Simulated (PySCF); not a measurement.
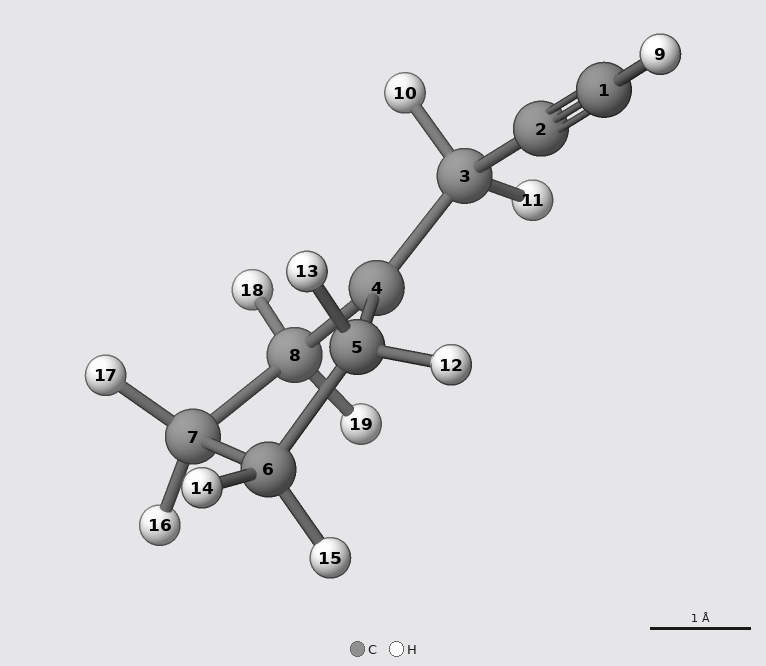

Numbered structure. The species has charge +1 and is a spin singlet. Geometry: an end point of a reaction path computed with GFN2-xTB.

Which atoms are bonded, and how long are the bonds? Leave out bonds to hydrogen.

```json
{"bond": "C1–C2", "length (Å)": "1.197", "order": "triple"}
{"bond": "C2–C3", "length (Å)": "1.449", "order": "single"}
{"bond": "C3–C4", "length (Å)": "1.452", "order": "single"}
{"bond": "C4–C5", "length (Å)": "1.450", "order": "single"}
{"bond": "C4–C8", "length (Å)": "1.458", "order": "single"}
{"bond": "C5–C6", "length (Å)": "1.532", "order": "single"}
{"bond": "C6–C7", "length (Å)": "1.531", "order": "single"}
{"bond": "C7–C8", "length (Å)": "1.536", "order": "single"}
```

Time and hardware: the PBE0/pcSseg-1 NMR shielding run behind this (19 atoms in its input) needed 49 s of wall time on one thread of Arm Neoverse N1, with a peak memory of 0.95 GiB. The host was shared with other jobs, which can slow a run.
